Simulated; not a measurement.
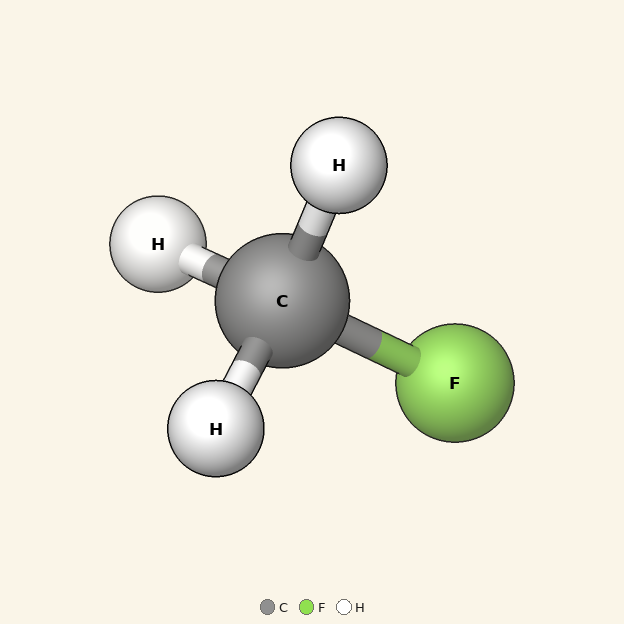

Simulated data, not a measurement (program: the program).

The picture shows a molecular structure as a ball-and-stick model. Every bond is drawn as one stick, whatever its order.

**Which formula does it have?**

CH₃F, 5 atoms: 1 carbon, 3 hydrogen and 1 fluorine.

**How many atoms are distinct by symmetry?**

3: 1 C, 1 F, 3 H.

**Give the symmetry (Schoenflies symbol).**

C3v.

**Count the bonded pairs by element.**

3 C–H, 1 C–F. Sticks follow a distance rule.

The PBE0-D4/def2-TZVP relaxation behind this (5 atoms in its input) took 16 s (wall time) on one NVIDIA H100 GPU, with 4 threads (processor not recorded). The GPU was shared, so the time is rough. The program was a development build.
